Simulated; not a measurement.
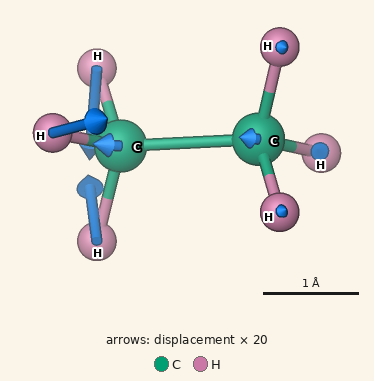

A relaxation of C$_{2}$H$_{6}$. The starting structure is drawn; blue arrows show the displacements, magnified 20 times. The two geometries are superimposed by the best rigid fit.

The picture is a ball-and-stick view, seen at a tilt.

It is one of the separated products of a reaction.

Method: RKS PBE0-D4/def2-TZVP. Set-up: force threshold 0.005 eV/Å; at most 200 steps.

Q: Describe the change and its energy.

A: Over 2 geometry steps the energy falls by 0.052 eV. The largest force component goes from 0.63 to 0.0031 eV/Å. The largest moves after the best rigid fit, 0.059 Å, are those of H atoms. By element the largest moves are H 0.059 Å, C 0.017 Å. Among the contacts that change: C–H 1.105 → 1.093 Å, C–C 1.514 → 1.518 Å. Among the angles between lasting bonds that change: H–C–H 113.4° → 107.5°, H–C–H 103.3° → 107.5°, C–C–H 114.4° → 111.4°.

Timing: the PBE0-D4/def2-TZVP relaxation behind this (8 atoms in its input) took 3.3 s of wall time on 8 threads of virtual AMD Turin. Command: `dft run in.yaml --threads 8 --pin off --events-out ev --progress --plain --max-ram 19148MiB`. The host was shared, and the program was a development build.
